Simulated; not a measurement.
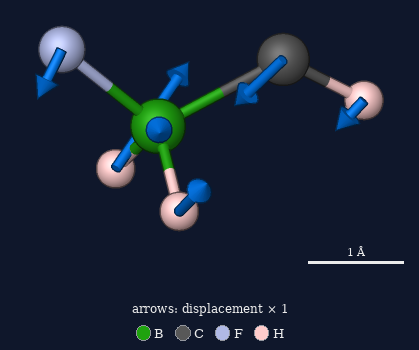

This is a relaxation of CH3BF (multiplicity 2). The starting structure is drawn; blue arrows show the displacements, at their true length. The two geometries are superimposed by the best rigid fit.

The picture is a ball-and-stick view, seen at a tilt.

These are results of UKS PBE-D4/def2-SVP, not measurements.

Input file:
```yaml
crystal:
  periodic: [false, false, false]
  atoms:
    - {symbol: B, position_ang: [0.368855, 0.141425, 0.172972]}
    - {symbol: C, position_ang: [-0.803797, -0.774631, -0.193803]}
    - {symbol: F, position_ang: [1.383663, -0.424296, 1.023692]}
    - {symbol: H, position_ang: [-1.635742, -0.532245, -0.804308]}
    - {symbol: H, position_ang: [0.873584, 0.506411, -0.793741]}
    - {symbol: H, position_ang: [-0.041626, 1.086478, 0.683737]}
basis:
  gaussian: {orbitals: def2-SVP}
magnetization: {spin_polarized: true, initial_magnetization: 1}
hamiltonian: {xc: pbe, dispersion: d4}
relax: {f_tol: 0.03, max_steps: 250}
```

Command:
```bash
dft run in.yaml --threads 2 --pin off --events-out ev --progress --plain --max-ram 4352MiB
```

Which element moves most?

Hydrogen: up to 1.55 Å, against 0.85 Å for carbon.

What did the optimiser do to the structure, and how much energy did it gain?

H5 moves most after the best rigid fit: 1.55 Å. Largest moves by element: H 1.55 Å, C 0.85 Å, F 0.59 Å, B 0.51 Å. Near-neighbour distances that change, for instance: B1–H5 1.150 → 2.329 Å, C2–H5 2.194 → 1.105 Å, B1–F3 1.440 → 1.343 Å, B1–H6 1.150 → 1.220 Å. New bonds form: C2–H5 (2.19 → 1.10 Å). Bonds break: B1–H5 (1.15 → 2.33 Å). Bond angles that change, for instance: C2–B1–H6 108.9° → 123.8°, F3–B1–H6 108.2° → 117.0°, B1–C2–H4 127.0° → 122.5°. Over 20 accepted moves (21 points after the start) the energy falls by 3.735 eV. Largest force component: 4.8 eV/Å at the start, 0.0041 eV/Å at the end. The line search rejected the trial step at point 13 of the run, counted from 0. Cost: 22 s on 2 threads of Arm Neoverse V2, with other jobs on the host.
